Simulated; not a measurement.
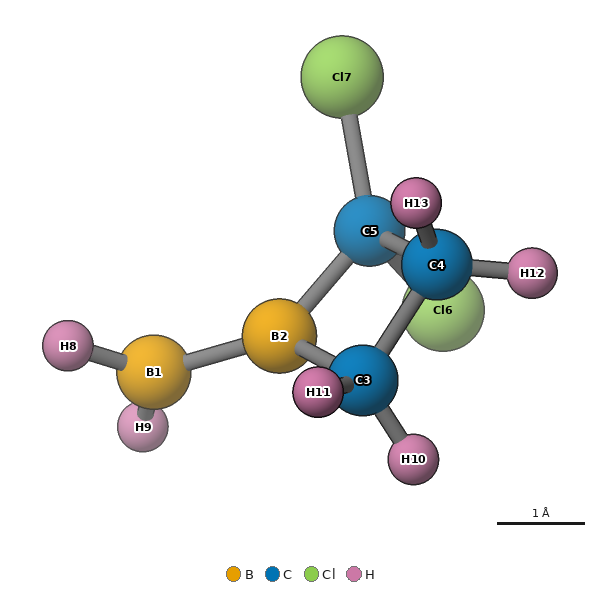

The input geometry (ball-and-stick view, seen at a tilt; atoms are numbered from 1 in the order of the input). Bond lengths as drawn: B–B 1.63 Å, B–C 1.62 to 1.63 Å, B–H 1.18 Å, C–C 1.59 to 1.60 Å, C–Cl 1.85 to 1.93 Å and C–H 1.11 Å.

**C3H6B2Cl2: molecular dynamics (part 1 of 2)**

- system: C3H6B2Cl2
- method: UKS BLYP/STO-3G

One setting was made poor on purpose. It belongs to a series of runs on one base structure; here: dynamics from the start. Figures and captions count atoms from 1; the log counts them from 0 in places.

Log:
```
Engine: dft, x86_64-unknown-linux-gnu
Functional definition: BLYP
  parameter beta = 0.0042
  parameter a = 0.04918
  parameter b = 0.132
  parameter c = 0.2533
  parameter d = 0.349
  exchange = b88_x(beta = beta)
  correlation = lyp_c(a = a, b = b, c = c, d = d)
702 factors; integrals over basis functions are off by at most 5.3e-5 eV
mean field evaluation 1: about -29269.4076 eV, gradient 1.8e1 eV
mean field evaluation 2: about -29260.4177 eV, gradient 4.2e1 eV
mean field evaluation 4: about -29271.6693 eV, gradient 1.2e0 eV
mean field evaluation 8: about -29271.5205 eV, gradient 4.6e-2 eV
mean field -29271.52056932 eV, -1075.7085399731 hartree, gradient 2.1e-5 eV, S^2 0.000000; 0 other end points of the search recorded, 0 dependent functions left out
the calculation of the forces begins
reference -29271.52087941 eV, -1075.7085513690 hartree; 34, 34 occupied and 15, 15 virtual orbitals, 702 factors
md step     0: t =     0.00 fs  T =   300.0 K  F+E_penalty+E_count = -29271.52056932 eV  E_kin = 0.426558 eV  conserved = -29271.09401132 eV  (24 SCF iters)
these checks for a lower state are left out or cut short: starts, cluster_reference, orbital_swaps, neighbouring_geometries, increment
702 factors; integrals over basis functions are off by at most 5.3e-5 eV
mean field evaluation 16: about -29271.5139 eV, gradient 3.0e-1 eV
mean field -29271.51482565 eV, -1075.7083288974 hartree, gradient 2.6e-5 eV, S^2 0.000000; 0 other end points of the search recorded, 0 dependent functions left out
the calculation of the forces begins
reference -29271.51513588 eV, -1075.7083402980 hartree; 34, 34 occupied and 15, 15 virtual orbitals, 702 factors
md step     1: t =     0.50 fs  T =   296.0 K  F+E_penalty+E_count = -29271.51482565 eV  E_kin = 0.420921 eV  conserved = -29271.09394347 eV  (22 SCF iters)
[... from here on the SCF iterations and repeated set-up lines of each step are left out, up to the last step ...]
md step     2: t =     1.00 fs  T =   285.3 K  F+E_penalty+E_count = -29271.49891151 eV  E_kin = 0.405630 eV  conserved = -29271.09372482 eV  (22 SCF iters)
md step     3: t =     1.50 fs  T =   270.6 K  F+E_penalty+E_count = -29271.47626699 eV  E_kin = 0.384778 eV  conserved = -29271.09342584 eV  (22 SCF iters)
md step     4: t =     2.00 fs  T =   255.8 K  F+E_penalty+E_count = -29271.45148952 eV  E_kin = 0.363714 eV  conserved = -29271.09315763 eV  (22 SCF iters)
md step     5: t =     2.50 fs  T =   244.1 K  F+E_penalty+E_count = -29271.42862748 eV  E_kin = 0.347144 eV  conserved = -29271.09302071 eV  (22 SCF iters)
md step     6: t =     3.00 fs  T =   237.4 K  F+E_penalty+E_count = -29271.40968827 eV  E_kin = 0.337610 eV  conserved = -29271.09305036 eV  (22 SCF iters)
md step     7: t =     3.50 fs  T =   235.6 K  F+E_penalty+E_count = -29271.39409523 eV  E_kin = 0.335002 eV  conserved = -29271.09320005 eV  (22 SCF iters)
md step     8: t =     4.00 fs  T =   237.1 K  F+E_penalty+E_count = -29271.37931543 eV  E_kin = 0.337166 eV  conserved = -29271.09336957 eV  (23 SCF iters)
md step     9: t =     4.50 fs  T =   240.0 K  F+E_penalty+E_count = -29271.36227275 eV  E_kin = 0.341250 eV  conserved = -29271.09345948 eV  (22 SCF iters)
md step    10: t =     5.00 fs  T =   242.7 K  F+E_penalty+E_count = -29271.34082824 eV  E_kin = 0.345134 eV  conserved = -29271.09341232 eV  (22 SCF iters)
md step    11: t =     5.50 fs  T =   245.1 K  F+E_penalty+E_count = -29271.31473113 eV  E_kin = 0.348449 eV  conserved = -29271.09322962 eV  (22 SCF iters)
md step    12: t =     6.00 fs  T =   248.2 K  F+E_penalty+E_count = -29271.28578334 eV  E_kin = 0.352892 eV  conserved = -29271.09295956 eV  (23 SCF iters)
md step    13: t =     6.50 fs  T =   254.5 K  F+E_penalty+E_count = -29271.25731186 eV  E_kin = 0.361865 eV  conserved = -29271.09267519 eV  (22 SCF iters)
md step    14: t =     7.00 fs  T =   267.0 K  F+E_penalty+E_count = -29271.23320576 eV  E_kin = 0.379605 eV  conserved = -29271.09245315 eV  (23 SCF iters)
md step    15: t =     7.50 fs  T =   288.3 K  F+E_penalty+E_count = -29271.21679262 eV  E_kin = 0.409949 eV  conserved = -29271.09235349 eV  (24 SCF iters)
md step    16: t =     8.00 fs  T =   319.9 K  F+E_penalty+E_count = -29271.20979644 eV  E_kin = 0.454831 eV  conserved = -29271.09240719 eV  (24 SCF iters)
md step    17: t =     8.50 fs  T =   360.5 K  F+E_penalty+E_count = -29271.21158371 eV  E_kin = 0.512631 eV  conserved = -29271.09260770 eV  (22 SCF iters)
md step    18: t =     9.00 fs  T =   405.7 K  F+E_penalty+E_count = -29271.21893025 eV  E_kin = 0.576818 eV  conserved = -29271.09290862 eV  (22 SCF iters)
md step    19: t =     9.50 fs  T =   447.3 K  F+E_penalty+E_count = -29271.22656118 eV  E_kin = 0.635936 eV  conserved = -29271.09322171 eV  (22 SCF iters)
md step    20: t =    10.00 fs  T =   475.5 K  F+E_penalty+E_count = -29271.22864471 eV  E_kin = 0.676160 eV  conserved = -29271.09343709 eV  (22 SCF iters)
md step    21: t =    10.50 fs  T =   482.8 K  F+E_penalty+E_count = -29271.22099277 eV  E_kin = 0.686479 eV  conserved = -29271.09345927 eV  (26 SCF iters)
md step    22: t =    11.00 fs  T =   467.0 K  F+E_penalty+E_count = -29271.20306831 eV  E_kin = 0.664046 eV  conserved = -29271.09326264 eV  (23 SCF iters)
md step    23: t =    11.50 fs  T =   433.1 K  F+E_penalty+E_count = -29271.17847868 eV  E_kin = 0.615763 eV  conserved = -29271.09293304 eV  (23 SCF iters)
md step    24: t =    12.00 fs  T =   390.0 K  F+E_penalty+E_count = -29271.15324361 eV  E_kin = 0.554527 eV  conserved = -29271.09263944 eV  (22 SCF iters)
md step    25: t =    12.50 fs  T =   346.6 K  F+E_penalty+E_count = -29271.13269913 eV  E_kin = 0.492865 eV  conserved = -29271.09253023 eV  (22 SCF iters)
md step    26: t =    13.00 fs  T =   308.3 K  F+E_penalty+E_count = -29271.11904840 eV  E_kin = 0.438366 eV  conserved = -29271.09263882 eV  (22 SCF iters)
md step    27: t =    13.50 fs  T =   276.4 K  F+E_penalty+E_count = -29271.11101635 eV  E_kin = 0.393021 eV  conserved = -29271.09287760 eV  (23 SCF iters)
md step    28: t =    14.00 fs  T =   249.9 K  F+E_penalty+E_count = -29271.10538877 eV  E_kin = 0.355372 eV  conserved = -29271.09311567 eV  (23 SCF iters)
md step    29: t =    14.50 fs  T =   227.3 K  F+E_penalty+E_count = -29271.09905778 eV  E_kin = 0.323198 eV  conserved = -29271.09325926 eV  (22 SCF iters)
md step    30: t =    15.00 fs  T =   207.6 K  F+E_penalty+E_count = -29271.09036660 eV  E_kin = 0.295204 eV  conserved = -29271.09328026 eV  (22 SCF iters)
md step    31: t =    15.50 fs  T =   190.9 K  F+E_penalty+E_count = -29271.07941258 eV  E_kin = 0.271482 eV  conserved = -29271.09320208 eV  (22 SCF iters)
md step    32: t =    16.00 fs  T =   178.1 K  F+E_penalty+E_count = -29271.06760866 eV  E_kin = 0.253188 eV  conserved = -29271.09307281 eV  (23 SCF iters)
md step    33: t =    16.50 fs  T =   170.2 K  F+E_penalty+E_count = -29271.05694702 eV  E_kin = 0.241974 eV  conserved = -29271.09294559 eV  (22 SCF iters)
md step    34: t =    17.00 fs  T =   168.4 K  F+E_penalty+E_count = -29271.04926060 eV  E_kin = 0.239476 eV  conserved = -29271.09286433 eV  (22 SCF iters)
md step    35: t =    17.50 fs  T =   173.7 K  F+E_penalty+E_count = -29271.04562196 eV  E_kin = 0.246908 eV  conserved = -29271.09285730 eV  (22 SCF iters)
md step    36: t =    18.00 fs  T =   186.2 K  F+E_penalty+E_count = -29271.04592063 eV  E_kin = 0.264727 eV  conserved = -29271.09293374 eV  (23 SCF iters)
md step    37: t =    18.50 fs  T =   205.6 K  F+E_penalty+E_count = -29271.04864014 eV  E_kin = 0.292287 eV  conserved = -29271.09308112 eV  (23 SCF iters)
md step    38: t =    19.00 fs  T =   230.4 K  F+E_penalty+E_count = -29271.05087828 eV  E_kin = 0.327526 eV  conserved = -29271.09326422 eV  (23 SCF iters)
md step    39: t =    19.50 fs  T =   258.0 K  F+E_penalty+E_count = -29271.04869010 eV  E_kin = 0.366807 eV  conserved = -29271.09342417 eV  (23 SCF iters)
md step    40: t =    20.00 fs  T =   285.0 K  F+E_penalty+E_count = -29271.03786550 eV  E_kin = 0.405239 eV  conserved = -29271.09348278 eV  (23 SCF iters)
md step    41: t =    20.50 fs  T =   307.9 K  F+E_penalty+E_count = -29271.01518737 eV  E_kin = 0.437776 eV  conserved = -29271.09335986 eV  (23 SCF iters)
md step    42: t =    21.00 fs  T =   324.3 K  F+E_penalty+E_count = -29270.97994526 eV  E_kin = 0.461070 eV  conserved = -29271.09301310 eV  (23 SCF iters)
md step    43: t =    21.50 fs  T =   334.2 K  F+E_penalty+E_count = -29270.93500100 eV  E_kin = 0.475246 eV  conserved = -29271.09249728 eV  (23 SCF iters)
md step    44: t =    22.00 fs  T =   340.5 K  F+E_penalty+E_count = -29270.88633652 eV  E_kin = 0.484140 eV  conserved = -29271.09198632 eV  (27 SCF iters)
md step    45: t =    22.50 fs  T =   346.7 K  F+E_penalty+E_count = -29270.84051213 eV  E_kin = 0.493008 eV  conserved = -29271.09171176 eV  (24 SCF iters)
md step    46: t =    23.00 fs  T =   354.9 K  F+E_penalty+E_count = -29270.80098872 eV  E_kin = 0.504590 eV  conserved = -29271.09179411 eV  (23 SCF iters)
md step    47: t =    23.50 fs  T =   363.1 K  F+E_penalty+E_count = -29270.76586344 eV  E_kin = 0.516308 eV  conserved = -29271.09212280 eV  (23 SCF iters)
md step    48: t =    24.00 fs  T =   366.5 K  F+E_penalty+E_count = -29270.72909863 eV  E_kin = 0.521166 eV  conserved = -29271.09241801 eV  (23 SCF iters)
md step    49: t =    24.50 fs  T =   360.2 K  F+E_penalty+E_count = -29270.68466901 eV  E_kin = 0.512214 eV  conserved = -29271.09243099 eV  (29 SCF iters)
md step    50: t =    25.00 fs  T =   342.8 K  F+E_penalty+E_count = -29270.63068787 eV  E_kin = 0.487431 eV  conserved = -29271.09209535 eV  (29 SCF iters)
md step    51: t =    25.50 fs  T =   317.6 K  F+E_penalty+E_count = -29270.57087445 eV  E_kin = 0.451621 eV  conserved = -29271.09152722 eV  (23 SCF iters)
md step    52: t =    26.00 fs  T =   291.5 K  F+E_penalty+E_count = -29270.51300719 eV  E_kin = 0.414518 eV  conserved = -29271.09092677 eV  (23 SCF iters)
md step    53: t =    26.50 fs  T =   272.2 K  F+E_penalty+E_count = -29270.46585338 eV  E_kin = 0.387009 eV  conserved = -29271.09047283 eV  (23 SCF iters)
md step    54: t =    27.00 fs  T =   265.7 K  F+E_penalty+E_count = -29270.43629997 eV  E_kin = 0.377816 eV  conserved = -29271.09027164 eV  (23 SCF iters)
md step    55: t =    27.50 fs  T =   275.4 K  F+E_penalty+E_count = -29270.42757246 eV  E_kin = 0.391600 eV  conserved = -29271.09034841 eV  (23 SCF iters)
md step    56: t =    28.00 fs  T =   301.1 K  F+E_penalty+E_count = -29270.43862988 eV  E_kin = 0.428129 eV  conserved = -29271.09066143 eV  (23 SCF iters)
md step    57: t =    28.50 fs  T =   338.9 K  F+E_penalty+E_count = -29270.46447981 eV  E_kin = 0.481903 eV  conserved = -29271.09112917 eV  (23 SCF iters)
md step    58: t =    29.00 fs  T =   381.4 K  F+E_penalty+E_count = -29270.49716458 eV  E_kin = 0.542249 eV  conserved = -29271.09165155 eV  (23 SCF iters)
md step    59: t =    29.50 fs  T =   418.3 K  F+E_penalty+E_count = -29270.52735172 eV  E_kin = 0.594747 eV  conserved = -29271.09211624 eV  (28 SCF iters)
md step    60: t =    30.00 fs  T =   439.6 K  F+E_penalty+E_count = -29270.54657957 eV  E_kin = 0.624983 eV  conserved = -29271.09239440 eV  (29 SCF iters)
md step    61: t =    30.50 fs  T =   439.0 K  F+E_penalty+E_count = -29270.55001218 eV  E_kin = 0.624181 eV  conserved = -29271.09236078 eV  (29 SCF iters)
md step    62: t =    31.00 fs  T =   417.7 K  F+E_penalty+E_count = -29270.53885614 eV  E_kin = 0.593874 eV  conserved = -29271.09196382 eV  (29 SCF iters)
md step    63: t =    31.50 fs  T =   384.0 K  F+E_penalty+E_count = -29270.52083169 eV  E_kin = 0.545930 eV  conserved = -29271.09132604 eV  (29 SCF iters)
md step    64: t =    32.00 fs  T =   349.5 K  F+E_penalty+E_count = -29270.50734158 eV  E_kin = 0.496929 eV  conserved = -29271.09075920 eV  (24 SCF iters)
md step    65: t =    32.50 fs  T =   323.6 K  F+E_penalty+E_count = -29270.50799174 eV  E_kin = 0.460128 eV  conserved = -29271.09059632 eV  (23 SCF iters)
md step    66: t =    33.00 fs  T =   309.4 K  F+E_penalty+E_count = -29270.52561163 eV  E_kin = 0.439915 eV  conserved = -29271.09094832 eV  (28 SCF iters)
md step    67: t =    33.50 fs  T =   303.6 K  F+E_penalty+E_count = -29270.55517591 eV  E_kin = 0.431655 eV  conserved = -29271.09162135 eV  (24 SCF iters)
md step    68: t =    34.00 fs  T =   299.7 K  F+E_penalty+E_count = -29270.58723043 eV  E_kin = 0.426183 eV  conserved = -29271.09227374 eV  (23 SCF iters)
these checks for a lower state are left out or cut short: starts, cluster_reference, orbital_swaps, neighbouring_geometries, increment
702 factors; integrals over basis functions are off by at most 5.4e-5 eV
mean field evaluation 480: about -29270.7801 eV, gradient 3.9e-1 eV
mean field -29270.61318894 eV, -1075.6751943594 hartree, gradient 8.9e-6 eV, S^2 0.000000; 0 other end points of the search recorded, 0 dependent functions left out
the calculation of the forces begins
reference -29270.61350175 eV, -1075.6752058550 hartree; 34, 34 occupied and 15, 15 virtual orbitals, 702 factors
702 factors; integrals over basis functions are off by at most 5.4e-5 eV
mean field -29270.61318894 eV, -1075.6751943594 hartree, gradient 8.9e-6 eV, S^2 0.000000; 1 other end points of the search recorded, 0 dependent functions left out
the calculation of the forces begins
reference -29270.61350175 eV, -1075.6752058550 hartree; 34, 34 occupied and 15, 15 virtual orbitals, 702 factors
md step    69: t =    34.50 fs  T =   292.3 K  F+E_penalty+E_count = -29270.61318894 eV  E_kin = 0.415646 eV  conserved = -29271.09264234 eV  (27 SCF iters)
```

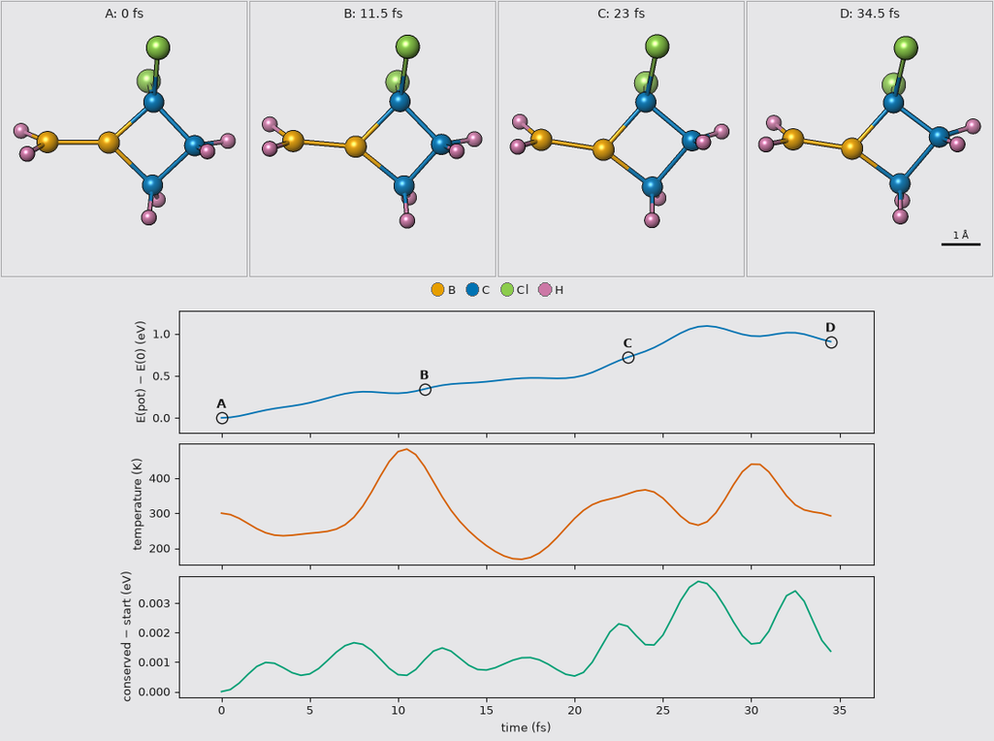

Frames of the molecular dynamics (ball-and-stick, seen on its broad side) above the curves, on which the letters mark them. The trajectory kept here has 70 frames over 34.5 fs. The temperature starts at 300 K, ranges from 168 to 483 K and averages 320 K over the second half. The potential energy ends 0.907 eV above its first value. The conserved quantity stays within 0.0037 eV. After an unweighted best fit of the last frame on the first, the root-mean-square displacement is 0.19 Å.

```
Total energy: -29270.61350175 eV, -1075.6752058550 hartree
Atom 0 at     0.421470    -0.467344     2.237290 Å, force     0.047970    -0.314423     1.197614 eV/Å
Atom 1 at     0.145070    -0.352122     0.679178 Å, force    -0.780164     1.291360    -0.561953 eV/Å
Atom 2 at    -0.397201    -0.965877    -0.693632 Å, force     1.179503    -0.051604    -0.964258 eV/Å
Atom 3 at    -0.083742     0.473820    -1.502402 Å, force    -0.897190    -2.544681    -1.817784 eV/Å
Atom 4 at     0.115087     1.084167    -0.123328 Å, force     0.784364     2.434605    -0.295525 eV/Å
Atom 5 at    -1.749196     1.569097     0.336544 Å, force     1.098974     0.213632     0.372137 eV/Å
Atom 6 at     1.422919     2.562761    -0.365346 Å, force    -1.206377    -0.985778     1.005536 eV/Å
Atom 7 at     1.454118    -0.772733     2.720806 Å, force     0.104642    -0.027191    -0.006448 eV/Å
Atom 8 at    -0.434821    -0.148079     3.011994 Å, force     0.231446    -0.123409    -0.254494 eV/Å
Atom 9 at    -1.412950    -1.382050    -0.662035 Å, force    -0.703169     0.325850    -0.148748 eV/Å
Atom 10 at     0.242943    -1.820035    -1.029867 Å, force     0.113695     0.299119    -0.239141 eV/Å
Atom 11 at    -0.839905     0.960100    -2.180965 Å, force    -0.248854    -0.416418     0.753350 eV/Å
Atom 12 at     0.797402     0.384890    -2.194731 Å, force     0.275159    -0.101062     0.959714 eV/Å
Dipole moment:     0.008528    -0.634213    -0.170632 e Å
```

Trajectory as extended XYZ (Å, eV, eV/Å), 16 of the 70 frames kept, from step=0 to step=69:
```
13
Properties=species:S:1:pos:R:3:forces:R:3 step=0 time_fs=0.0 energy=-29271.52057 temperature=300.0
B     0.4761   -0.5442    2.2096    0.0017   0.0069  -0.0015
B     0.0765   -0.1853    0.6680   -0.0031  -0.0023  -0.0063
C    -0.3627   -1.0196   -0.6594    0.0043   0.0022   0.0068
C    -0.0793    0.2523   -1.5822    0.0032  -0.0024  -0.0021
C     0.1121    1.1302   -0.2729   -0.0136   0.0083   0.0071
Cl   -1.6439    1.6622    0.3324    0.0098  -0.0029  -0.0039
Cl    1.3002    2.5512   -0.2814    0.0019  -0.0011  -0.0017
H     1.5462   -0.9837    2.4646    0.0044  -0.0033   0.0029
H    -0.2677   -0.4065    3.1194   -0.0037  -0.0029  -0.0002
H    -1.4201   -1.3560   -0.6826   -0.0028  -0.0016  -0.0012
H     0.2900   -1.8883   -0.8910    0.0003  -0.0027  -0.0019
H    -0.8872    0.5807   -2.2709   -0.0014   0.0023   0.0013
H     0.8801    0.1723   -2.1389   -0.0011  -0.0005   0.0008
```

Time and hardware: a run of the BLYP/STO-3G dynamics calculation behind this (13 atoms in its input) needed 9.3 min (wall time) on one thread of Intel Xeon Platinum 8259CL (Skylake/Cascade Lake), with a peak memory of 0.15 GiB. Command: `dft run input.yaml --threads 1 --pin off --max-ram 2048MiB --backend cpu --events-out ev --progress --plain --runs-dir out`. The host was shared with other jobs. The program was a development build.
